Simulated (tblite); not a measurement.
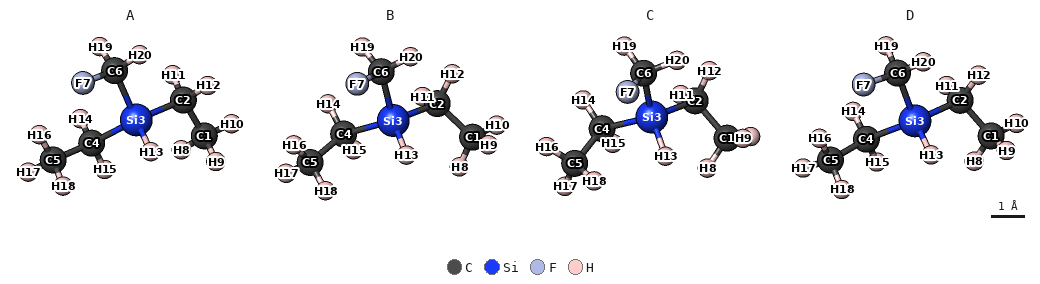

4 geometries from one relaxation of C5H13FSi, in shuffled order. The picture is a ball-and-stick view, seen from a free direction.

Theory: GFN2-xTB geometry optimisation, gas phase in tblite 0.8.0. 

Order the frames from highest to lowest energy.

Answer. C, B, D, A. They are steps 0, 37, 103, 172, at +16.8 kcal/mol, +2.05 kcal/mol, +0.49 kcal/mol relative to the last. The largest move after the best rigid fit is that of H8, 1.30 Å. By element the largest moves are H 1.30 Å, F 0.89 Å, C 0.54 Å, Si 0.25 Å. Some distances before and after: Si3–C6 1.867 → 1.926 Å, Si3–C4 1.859 → 1.908 Å, C2–Si3 1.866 → 1.907 Å, C6–H20 1.131 → 1.093 Å. Bond angles that change, for instance: F7–C6–H19 113.5° → 106.0°, Si3–C6–H20 105.4° → 112.4°, C1–C2–Si3 105.9° → 112.8°. Among other motions, groups turn about C2–Si3 by about 50°, C4–C5 by about 40°, Si3–C4 by about 25°. Over 172 geometry steps the energy falls by 16.8 kcal/mol. The run took 2.1 s on 1 thread of Arm Neoverse N1, on a shared host.
